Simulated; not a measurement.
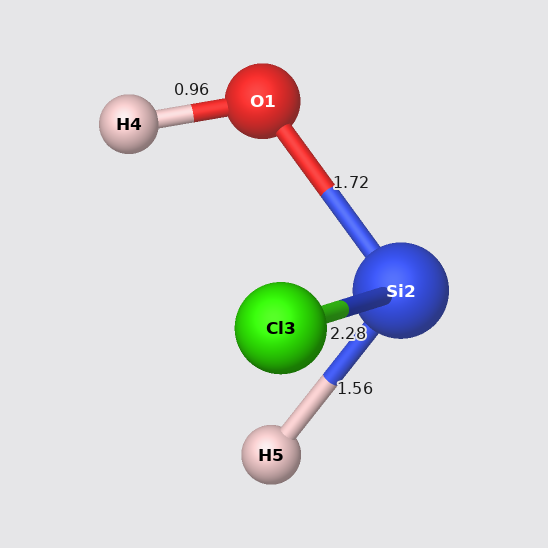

The numbers beside the sticks are distances in Å. Sticks don't show bond order. State: charge −1, singlet. Computed geometry: PBE0-D4/def2-TZVPD optimisation. No frequency run is at hand to confirm it as a minimum.

**Assign a bond order to each marked bond.**

O1–Si2 single; O1–H4 single; Si2–Cl3 single; Si2–H5 single. This is one Lewis structure.

**Write the SMILES.**

O[SiH-]Cl

Run time: the PBE0-D4/def2-TZVPD relaxation behind this (5 atoms in its input) needed 23 s of wall time on 2 threads of Arm Neoverse V2. The host was shared, and the program was a development build.
